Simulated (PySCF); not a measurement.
# As$_{2}$B$_{2}$H$_{8}$ ((H2B-mu-AsH2)2): what the fields show

```xyz
12

B     0.8135   -0.5993    1.1458
H     1.7844   -0.0356    1.6027
H     0.5231   -1.6630    1.6501
As    0.8450   -0.6935   -0.9416
B    -0.7794    0.6060   -1.1369
H    -1.7557    0.0827   -1.6286
H    -0.4469    1.6736   -1.6075
As   -0.8365    0.6660    0.9499
H     0.6724   -2.0667   -1.5372
H     2.1228   -0.2682   -1.6166
H    -0.7165    2.0308    1.5772
H    -2.1108    0.1845    1.5937
```

Geometry: PBE0-D3(BJ)/def2-SVP.

All numbers below come from PySCF, PBE0/def2-SVPD, SCF density, gas phase.

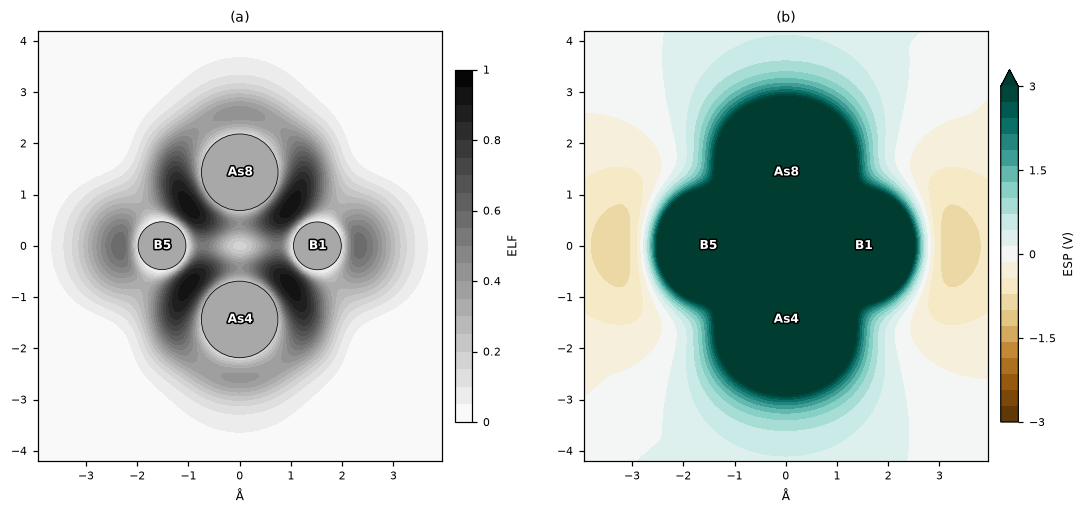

Figure 1. (a) electron localisation function; (b) electrostatic potential on the plane of atoms B1, As4 and B5. Grey discs cover the atomic cores in the ELF map.

Q: What does the map show?

A: Atoms in the plane: B and As.
B–As (2.09 Å): the ELF peaks at about 0.90 between the atoms, as expected for a shared electron pair.
In this plane, outside the dense part of the molecule, the potential is most negative (−0.9 V) near H3, which lies off the plane.

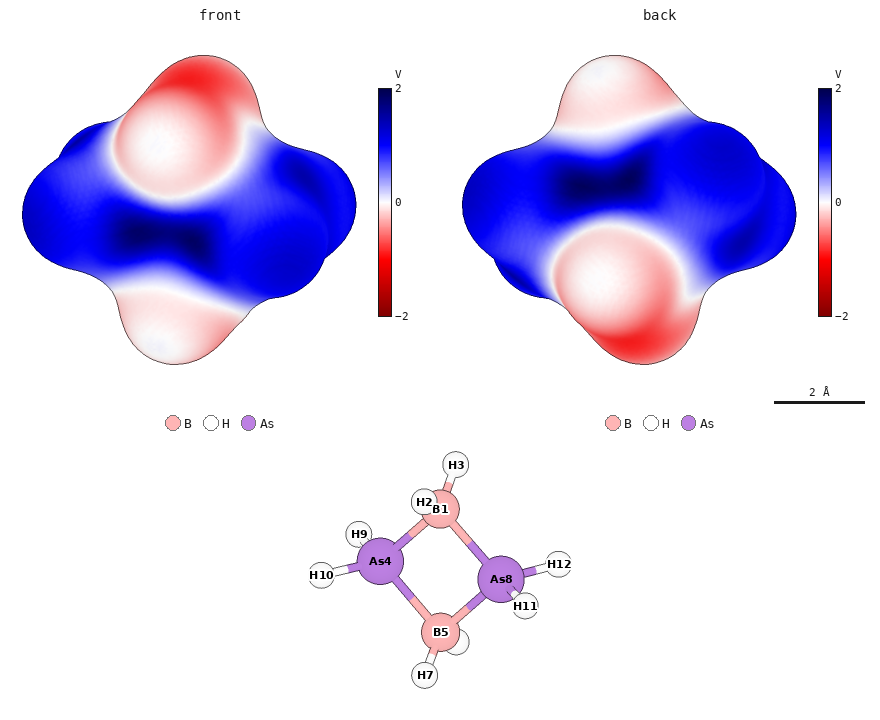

Figure 2. The electrostatic potential painted on the density surface at 0.004 e/bohr³, seen from the front and from behind; red is negative and blue positive. The bare structure is drawn below in the same view.

Q: Describe the electrostatic potential map.

A: The most negative region (about −0.9 V) lies over H6, the most positive (about +1.9 V) over As4 and As8.

The TDDFT PBE0/def2-SVPD run behind this (12 atoms in its input) took 25 s of wall time on one thread of Intel Xeon 6975P-C, with a peak memory of 0.81 GiB. The host was shared with other jobs.
